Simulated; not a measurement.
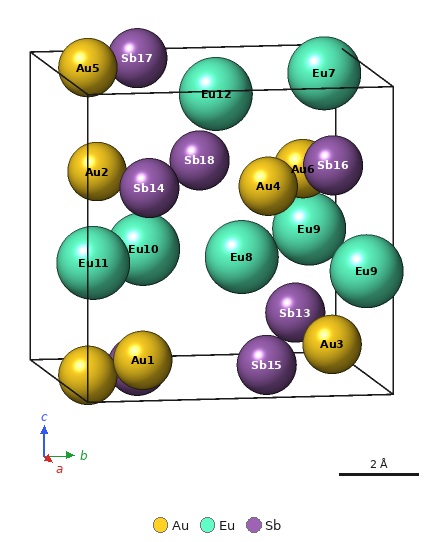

*The structure as given in the input (spheres-only view of the cell of the calculation, seen slightly off an axis; atoms are numbered from 1 in the order of the input). An atom can appear more than once, as a periodic image.*

Density-of-states calculation of EuSbAu (part 1 of 3)

The run: density-of-states calculation of EuSbAu (disordered cell, 18 atoms in the cell). Method and program: DFT PBE, scalar-relativistic, plane waves, PAW, spin-polarised.

It belongs to a series of runs on one base structure; here: the glass on a finer mesh. Figures and captions count atoms from 1; the log counts them from 0 in places.

Input file
```yaml
crystal:
  lattice:
    - [7.9336495518, 0.0, 0.0]
    - [0.0, 7.9336495518, 0.0]
    - [0.0, 0.0, 7.9336495518]
  atoms:
    - { symbol: Au, position: [0.8085188333, 0.2157527358, 1.1044508648] }
    - { symbol: Au, position: [0.2677485878, 0.1676684576, 0.6444446798] }
    - { symbol: Au, position: [0.6971943489, 0.8567514453, 0.1241724238] }
    - { symbol: Au, position: [0.9160516295, 0.60648293, 0.6749799897] }
    - { symbol: Au, position: [0.4677746395, 0.1002592525, 0.0116765498] }
    - { symbol: Au, position: [0.2988624927, -0.1640580937, 0.640782626] }
    - { symbol: Eu, position: [1.0485431862, 0.9530913423, 0.9127850745], spin: 7.42 }
    - { symbol: Eu, position: [0.6033793615, 0.5786491105, 0.4024017805], spin: 7.56 }
    - { symbol: Eu, position: [-0.0050688031, 0.9137953146, 0.4017742413], spin: 7.52 }
    - { symbol: Eu, position: [0.0662531075, 0.3567558006, 0.3601038554], spin: 7.45 }
    - { symbol: Eu, position: [0.5408162909, 0.1040326322, 0.3869786486], spin: 7.43 }
    - { symbol: Eu, position: [0.5729533943, 0.4993295259, -0.0697881322], spin: 7.48 }
    - { symbol: Sb, position: [0.3352442328, 0.8042546264, 0.1788313579] }
    - { symbol: Sb, position: [0.8327316573, 0.2328198719, 0.6673764543] }
    - { symbol: Sb, position: [0.924689181, 0.5998229643, 0.0957817257] }
    - { symbol: Sb, position: [0.6693365325, 0.8651040627, 0.7019384286] }
    - { symbol: Sb, position: [0.211798361, 0.3104035211, 1.001446301] }
    - { symbol: Sb, position: [0.2569577867, 0.5058559233, 0.6703054621] }
basis:
  ecutwfc: 420
kpoints:
  mp_grid: { grid: [2, 2, 2] }
hamiltonian:
  xc: pbe
scf:
  occupations: { method: gaussian, width: 0.05 }
  lower_state_search: "off"
  n_extra_bands: 126
output:
  forces: true
  stress: true
  eigenvalues: true
  populations: true
  dos: { projected: true, de: 0.05 }
  bader: true
  write_density: true
  write_potential: true
  elf: true
  volumetric_format: npy
magnetization:
  spin_polarized: true
checkpoint:
  read: start.run
  write: ck
  compress: false
  write_wavefunctions: false
  write_every: 100000
```

Run on 8 threads of Arm Neoverse V1, 24 GiB of memory available, shared host.

Launch command:
```bash
dft run input.yaml --threads 8 --pin off --max-ram 14336MiB --backend cpu --events-out ev --progress --plain --runs-dir out
```

The program's output
```
Warning: checkpoint.read: spin seed differs: saved 8ab75b144e8c…, current af5a4e986271…; the loaded state replaces the seed-built initial guess (but the starting_ns of a DFT+U solve that opens without the state's occupation matrices), so the run may converge into the producing seed's basin, or, where the symmetry group that follows from this deck's starting moments and starting_ns does not hold the saved magnetisation, lose that magnetisation at its first build. Where atoms have moved since the state was saved, this difference can also decide whether moments are moved with them. A self-consistent run of this deck without the state starts from its starting moments and, under a DFT+U term, its starting_ns
Eu: projections on atomic orbitals take those of the free atom [Kr 4d10] 4f7 5s2 5p6 5d0 6s2, of charge +0.00 (hamiltonian.pseudopotentials.projection_atoms); the dataset's partial waves leave at most 1.0e-3 of an orbital's norm unspanned inside its sphere
scf.n_extra_bands = 126 over 153 filled bands (N_el = 306.0): the run solves 279 bands
Engine: dft, aarch64-unknown-linux-gnu
Pseudopotentials: kind: paw
Pseudopotential: Au, paw, valence charge 19, recommended cutoff 420 eV (normal), Au.paw
Pseudopotential: Eu, paw, valence charge 17, recommended cutoff 420 eV (normal), Eu.paw
Pseudopotential: Sb, paw, valence charge 15, recommended cutoff 420 eV (normal), Sb.paw
Functional definition: PBE
  parameter kappa = 0.804
  parameter beta = 0.06672455060314922
  exchange = pbe_x(kappa = kappa, mu = beta*pi^2/3)
  correlation = pbe_c(beta = beta)
Crystal: 18 atoms, lattice volume = 499.366 Å³
Basis set: ecut = 420 eV, 9771 PW (Γ), exchange–correlation on 108×108×108 points (8 copies of the dense FFT grid, shifted against one another)
Bands: 279, of which v1, the nominal top of the filled ones, is band 153 counted from 1 (152 counted from 0)
Symmetry: 1 space group operations
Space group: P1 (ITA 1), of the structure as read, at distance tolerance 7.9e-5 Å
Magnetic group: BNS 1.1 (UNI 1), of the structure as read, at distance tolerance 7.9e-5 Å
k-points: 8
Non-local potential: Au, projectors of the file, l = 0: 3, l = 1: 2, l = 2: 2, l = 3: 1
Non-local potential: Eu, projectors of the file, l = 0: 3, l = 1: 2, l = 2: 2, l = 3: 3
Non-local potential: Sb, projectors of the file, l = 0: 2, l = 1: 2, l = 2: 2, l = 3: 2
PAW form: soft (Blöchl's): semilocal exchange-correlation on the pseudo side does not see the compensation charge
PAW one-centre angular grid: Au, 590 points (default); XC on 64 Gauss nodes
PAW one-centre angular grid: Eu, 590 points (default); XC on 64 Gauss nodes
PAW one-centre angular grid: Sb, 590 points (default); XC on 64 Gauss nodes
Initial density: read from a saved state, or passed on in memory by an earlier SCF of this step, an earlier step, the calling program or the single point that the run made first
Stability of the state it starts from, as read at its close in the collinear treatment: not read negative (Ritz values of 1 − χ₀K, real part plus size of imaginary part, from 0.68 to 1.2, by its mixing steps under no symmetry); its run was given moments
Starting moments: Σ|m| = 44.86 μB on 6 of 18 sites; this step starts from the density that it was given
Initial wavefunctions: pseudopotential atomic-orbital guess
Functional: x = pbe(κ = 0.804, μ = 0.2195149727645171), c = pbe(β = 0.06672455060314922)
SCF iter   1: F=—  HF=-170412.832173 eV  |F-HF|=—  |Δ(HF+E_count)|=         —  Δρ=7.82e-2 (↑7.82e-2 ↓5.21e-3)  dr2=3.94e1  dr2_m=6.99e0  M=39.466 μB ∫|m|=40.205 μB  β_m=0.30  ethr=3.10e-3  ⟨swp⟩=6.0  Hψ=18403  notcnv=0  defer=685
preconditioner: auto → Kerker (q_TF=auto, 2.514 Å⁻¹)  [metal: Δε(μ)=0.001 eV  Ē_g=13.658 eV  σ=0.050 eV  W_gap=0.01  n_scr=146 (ndim 8)  ℏωp=22.7 eV  f_vac=0.002  D(μ)=47.51/eV (n_scr^D=618)]
spin=Collinear: Kerker preconditioning applied to the charge; magnetization (m = ρ↑ − ρ↓) channel mixes plain (no charge-response kernel on spin).
SCF iter   2: F=—  HF=-170417.917453 eV  |F-HF|=—  |Δ(HF+E_count)|=    5.09e0  Δρ=2.61e-1 (↑2.07e-1 ↓2.61e-1)  dr2=8.27e2  dr2_m=1.02e2  M=28.856 μB ∫|m|=29.929 μB  β_m=0.10  ethr=3.10e-3  ⟨swp⟩=4.6  Hψ=9088  notcnv=0  defer=1573  recentre
SCF iter   3: F=—  HF=-170412.835473 eV  |F-HF|=—  |Δ(HF+E_count)|=    5.08e0  Δρ=8.86e-2 (↑8.86e-2 ↓7.47e-3)  dr2=5.91e1  dr2_m=7.79e0  M=39.809 μB ∫|m|=40.571 μB  β_m=0.06  ethr=3.10e-3  ⟨swp⟩=5.6  Hψ=9014  notcnv=0  defer=1596
SCF iter   4: F=—  HF=-170412.763608 eV  |F-HF|=—  |Δ(HF+E_count)|=   7.19e-2  Δρ=4.34e-2 (↑4.34e-2 ↓9.43e-3)  dr2=1.01e1  dr2_m=2.71e0  M=41.269 μB ∫|m|=41.858 μB  β_m=0.12  ethr=3.10e-3  ⟨swp⟩=3.1  Hψ=6267  notcnv=0  defer=1673
SCF iter   5: F=—  HF=-170412.641918 eV  |F-HF|=—  |Δ(HF+E_count)|=   1.22e-1  Δρ=3.51e-2 (↑3.51e-2 ↓1.35e-2)  dr2=4.33e0  dr2_m=2.42e0  M=41.567 μB ∫|m|=42.469 μB  β_m=0.12  ethr=3.10e-3  ⟨swp⟩=2.8  Hψ=4377  notcnv=0  defer=1584
SCF iter   6: F=—  HF=-170412.434789 eV  |F-HF|=—  |Δ(HF+E_count)|=   2.07e-1  Δρ=2.89e-2 (↑2.89e-2 ↓1.21e-2)  dr2=2.77e0  dr2_m=1.74e0  M=41.545 μB ∫|m|=42.464 μB  β_m=0.15  ethr=1.41e-3  ⟨swp⟩=2.6  Hψ=5882  notcnv=0  defer=1587
SCF iter   7: F=—  HF=-170412.225398 eV  |F-HF|=—  |Δ(HF+E_count)|=   2.09e-1  Δρ=1.90e-2 (↑1.90e-2 ↓9.31e-3)  dr2=1.35e0  dr2_m=8.24e-1  M=41.505 μB ∫|m|=42.347 μB  β_m=0.20  ethr=9.05e-4  ⟨swp⟩=4.2  Hψ=5529  notcnv=0  defer=1582
SCF iter   8: F=—  HF=-170412.167147 eV  |F-HF|=—  |Δ(HF+E_count)|=   5.83e-2  Δρ=6.89e-3 (↑6.89e-3 ↓6.81e-3)  dr2=4.03e-1  dr2_m=1.81e-1  M=41.499 μB ∫|m|=42.255 μB  β_m=0.35  ethr=4.41e-4  ⟨swp⟩=4.9  Hψ=7199  notcnv=0  defer=1583
SCF iter   9: F=—  HF=-170412.199414 eV  |F-HF|=—  |Δ(HF+E_count)|=   3.23e-2  Δρ=1.73e-2 (↑1.73e-2 ↓5.80e-3)  dr2=1.47e0  dr2_m=5.07e-1  M=41.501 μB ∫|m|=42.337 μB  β_m=0.08  ethr=1.32e-4  ⟨swp⟩=4.1  Hψ=6294  notcnv=0  defer=1602  recentre
SCF iter  10: F=—  HF=-170412.157225 eV  |F-HF|=—  |Δ(HF+E_count)|=   4.22e-2  Δρ=8.60e-3 (↑8.60e-3 ↓5.35e-3)  dr2=3.57e-1  dr2_m=1.91e-1  M=41.504 μB ∫|m|=42.366 μB  β_m=0.10  ethr=1.32e-4  ⟨swp⟩=4.0  Hψ=7659  notcnv=0  defer=1590
SCF iter  11: F=—  HF=-170412.147679 eV  |F-HF|=—  |Δ(HF+E_count)|=   9.55e-3  Δρ=6.13e-3 (↑6.13e-3 ↓2.59e-3)  dr2=1.79e-1  dr2_m=7.14e-2  M=41.510 μB ∫|m|=42.437 μB  β_m=0.17  ethr=1.17e-4  ⟨swp⟩=5.1  Hψ=4995  notcnv=0  defer=1595
SCF iter  12: F=—  HF=-170412.148334 eV  |F-HF|=—  |Δ(HF+E_count)|=   6.55e-4  Δρ=7.94e-3 (↑7.94e-3 ↓6.57e-4)  dr2=3.64e-1  dr2_m=7.40e-2  M=41.500 μB ∫|m|=42.337 μB  β_m=0.15  ethr=5.86e-5  ⟨swp⟩=4.1  Hψ=6237  notcnv=0  defer=1594
SCF iter  13: F=—  HF=-170412.142874 eV  |F-HF|=—  |Δ(HF+E_count)|=   5.46e-3  Δρ=5.13e-3 (↑5.13e-3 ↓5.75e-4)  dr2=1.51e-1  dr2_m=3.06e-2  M=41.500 μB ∫|m|=42.354 μB  β_m=0.57  ethr=5.86e-5  ⟨swp⟩=3.9  Hψ=3335  notcnv=0  defer=1594
SCF iter  14: F=—  HF=-170412.139111 eV  |F-HF|=—  |Δ(HF+E_count)|=   3.76e-3  Δρ=2.43e-3 (↑2.43e-3 ↓2.42e-4)  dr2=3.48e-2  dr2_m=6.76e-3  M=41.508 μB ∫|m|=42.434 μB  β_m=0.44  ethr=4.95e-5  ⟨swp⟩=4.2  Hψ=4884  notcnv=0  defer=1588
SCF iter  15: F=—  HF=-170412.137734 eV  |F-HF|=—  |Δ(HF+E_count)|=   1.38e-3  Δρ=1.54e-3 (↑1.54e-3 ↓2.17e-4)  dr2=1.59e-2  dr2_m=2.67e-3  M=41.503 μB ∫|m|=42.398 μB  β_m=0.34  ethr=1.14e-5  ⟨swp⟩=5.1  Hψ=4927  notcnv=0  defer=1586
SCF iter  16: F=—  HF=-170412.137322 eV  |F-HF|=—  |Δ(HF+E_count)|=   4.12e-4  Δρ=9.12e-4 (↑9.12e-4 ↓1.64e-4)  dr2=6.31e-3  dr2_m=9.53e-4  M=41.502 μB ∫|m|=42.390 μB  β_m=0.28  ethr=5.19e-6  ⟨swp⟩=2.5  Hψ=4382  notcnv=0  defer=1587
SCF iter  17: F=—  HF=-170412.137087 eV  |F-HF|=—  |Δ(HF+E_count)|=   2.34e-4  Δρ=7.11e-4 (↑7.11e-4 ↓1.70e-4)  dr2=3.48e-3  dr2_m=7.04e-4  M=41.502 μB ∫|m|=42.396 μB  β_m=0.32  ethr=2.06e-6  ⟨swp⟩=3.6  Hψ=3444  notcnv=0  defer=1592
SCF iter  18: F=—  HF=-170412.137301 eV  |F-HF|=—  |Δ(HF+E_count)|=   2.13e-4  Δρ=1.02e-3 (↑1.02e-3 ↓1.01e-4)  dr2=6.74e-3  dr2_m=1.18e-3  M=41.503 μB ∫|m|=42.405 μB  β_m=0.21  ethr=1.14e-6  ⟨swp⟩=4.0  Hψ=3672  notcnv=0  defer=1591
SCF iter  19: F=—  HF=-170412.137034 eV  |F-HF|=—  |Δ(HF+E_count)|=   2.67e-4  Δρ=4.51e-4 (↑4.51e-4 ↓9.19e-5)  dr2=1.87e-3  dr2_m=2.42e-4  M=41.503 μB ∫|m|=42.403 μB  β_m=0.25  ethr=1.14e-6  ⟨swp⟩=2.2  Hψ=4142  notcnv=0  defer=1591
SCF iter  20: F=—  HF=-170412.137022 eV  |F-HF|=—  |Δ(HF+E_count)|=   1.25e-5  Δρ=4.71e-4 (↑4.71e-4 ↓6.53e-5)  dr2=1.62e-3  dr2_m=2.65e-4  M=41.503 μB ∫|m|=42.402 μB  β_m=0.25  ethr=6.10e-7  ⟨swp⟩=1.0  Hψ=3017  notcnv=0  defer=1591
SCF iter  21: F=—  HF=-170412.137006 eV  |F-HF|=—  |Δ(HF+E_count)|=   1.58e-5  Δρ=2.83e-4 (↑2.83e-4 ↓7.03e-5)  dr2=6.28e-4  dr2_m=1.11e-4  M=41.503 μB ∫|m|=42.403 μB  β_m=0.26  ethr=5.29e-7  ⟨swp⟩=1.0  Hψ=2873  notcnv=0  defer=1591
SCF iter  22: F=—  HF=-170412.136984 eV  |F-HF|=—  |Δ(HF+E_count)|=   2.16e-5  Δρ=1.85e-4 (↑1.85e-4 ↓4.55e-5)  dr2=2.58e-4  dr2_m=4.68e-5  M=41.503 μB ∫|m|=42.404 μB  β_m=0.34  ethr=2.05e-7  ⟨swp⟩=1.0  Hψ=2873  notcnv=0  defer=1591
SCF iter  23: F=—  HF=-170412.136984 eV  |F-HF|=—  |Δ(HF+E_count)|=   1.08e-8  Δρ=1.31e-4 (↑1.31e-4 ↓1.66e-5)  dr2=7.79e-5  dr2_m=2.21e-5  M=41.503 μB ∫|m|=42.406 μB  β_m=0.35  ethr=8.43e-8  ⟨swp⟩=1.5  Hψ=3235  notcnv=0  defer=1591
SCF iter  24: F=—  HF=-170412.137694 eV  |F-HF|=—  |Δ(HF+E_count)|=   7.10e-4  Δρ=1.56e-4 (↑1.56e-4 ↓1.33e-5)  dr2=1.55e-4  dr2_m=2.93e-5  M=41.503 μB ∫|m|=42.404 μB  β_m=0.35  ethr=2.54e-8  ⟨swp⟩=1.5  Hψ=3328  notcnv=0  defer=1591
SCF iter  25: F=—  HF=-170412.137688 eV  |F-HF|=—  |Δ(HF+E_count)|=   5.78e-6  Δρ=7.04e-5 (↑7.04e-5 ↓8.20e-6)  dr2=2.88e-5  dr2_m=5.94e-6  M=41.503 μB ∫|m|=42.405 μB  β_m=0.26  ethr=2.54e-8  ⟨swp⟩=1.5  Hψ=3302  notcnv=0  defer=1591
SCF iter  26: F=—  HF=-170412.137687 eV  |F-HF|=—  |Δ(HF+E_count)|=   5.39e-7  Δρ=4.54e-5 (↑4.54e-5 ↓8.26e-6)  dr2=1.44e-5  dr2_m=2.37e-6  M=41.503 μB ∫|m|=42.405 μB  β_m=0.21  ethr=9.41e-9  ⟨swp⟩=1.6  Hψ=3366  notcnv=0  defer=1591
SCF iter  27: F=—  HF=-170412.137687 eV  |F-HF|=—  |Δ(HF+E_count)|=   3.84e-7  Δρ=1.09e-5 (↑1.09e-5 ↓6.33e-6)  dr2=1.52e-6  dr2_m=1.45e-7  M=41.503 μB ∫|m|=42.405 μB  β_m=0.26  ethr=4.70e-9  ⟨swp⟩=1.6  Hψ=3388  notcnv=0  defer=1591
SCF iter  28: F=—  HF=-170412.137687 eV  |F-HF|=—  |Δ(HF+E_count)|=   1.50e-7  Δρ=1.22e-5 (↑1.22e-5 ↓4.73e-6)  dr2=1.62e-6  dr2_m=1.44e-7  M=41.503 μB ∫|m|=42.405 μB  β_m=0.26  ethr=4.96e-10  ⟨swp⟩=1.5  Hψ=3206  notcnv=0  defer=1591
SCF iter  29: F=—  HF=-170412.137687 eV  |F-HF|=—  |Δ(HF+E_count)|=   4.05e-8  Δρ=1.21e-5 (↑1.21e-5 ↓3.83e-6)  dr2=1.30e-6  dr2_m=1.65e-7  M=41.503 μB ∫|m|=42.405 μB  β_m=0.24  ethr=4.96e-10  ⟨swp⟩=1.5  Hψ=2971  notcnv=0  defer=1591
SCF iter  30: F=—  HF=-170412.137687 eV  |F-HF|=—  |Δ(HF+E_count)|=   3.16e-8  Δρ=1.05e-5 (↑1.05e-5 ↓2.52e-6)  dr2=8.22e-7  dr2_m=1.40e-7  M=41.503 μB ∫|m|=42.405 μB  β_m=0.21  ethr=4.23e-10  ⟨swp⟩=1.4  Hψ=2913  notcnv=0  defer=1591
SCF iter  31: F=—  HF=-170412.137687 eV  |F-HF|=—  |Δ(HF+E_count)|=   2.91e-9  Δρ=6.35e-6 (↑6.35e-6 ↓1.70e-6)  dr2=2.81e-7  dr2_m=5.59e-8  M=41.503 μB ∫|m|=42.405 μB  β_m=0.30  ethr=2.69e-10  ⟨swp⟩=1.1  Hψ=2874  notcnv=0  defer=1591
SCF iter  32: F=—  HF=-170412.137687 eV  |F-HF|=—  |Δ(HF+E_count)|=   1.55e-8  Δρ=4.35e-6 (↑4.35e-6 ↓1.18e-6)  dr2=1.75e-7  dr2_m=2.39e-8  M=41.503 μB ∫|m|=42.405 μB  β_m=0.37  ethr=9.18e-11  ⟨swp⟩=1.4  Hψ=2895  notcnv=0  defer=1591
SCF iter  33: F=—  HF=-170412.137687 eV  |F-HF|=—  |Δ(HF+E_count)|=  5.82e-10  Δρ=4.78e-6 (↑4.78e-6 ↓8.15e-7)  dr2=1.60e-7  dr2_m=2.63e-8  M=41.503 μB ∫|m|=42.405 μB  β_m=0.29  ethr=5.72e-11  ⟨swp⟩=1.7  Hψ=3115  notcnv=0  defer=1591
SCF iter  34: F=-170412.137687 eV  HF=-170412.137687 eV  |F-HF|=5.91e-8  |Δ(HF+E_count)|=   3.58e-9  Δρ=2.88e-6 (↑2.88e-6 ↓7.65e-7)  dr2=7.07e-8  dr2_m=8.80e-9  M=41.503 μB ∫|m|=42.405 μB  ethr=3.27e-11  ⟨swp⟩=19.1  Hψ=39713  notcnv=0
SCF 1 converged in 34 iterations: F = -170412.137687 eV  dr2 = 7.07e-8
  greatest PAW one-centre occupation: 1.000 electrons in one spin orbital (limit 2), on the Au atom at site 3 (counted from 0), in its partial waves of l = 0
```

The PBE single point behind this (18 atoms in its input) took 88 s of wall time on 8 threads of Arm Neoverse V1. The machine was shared with other jobs. The program was a development build.
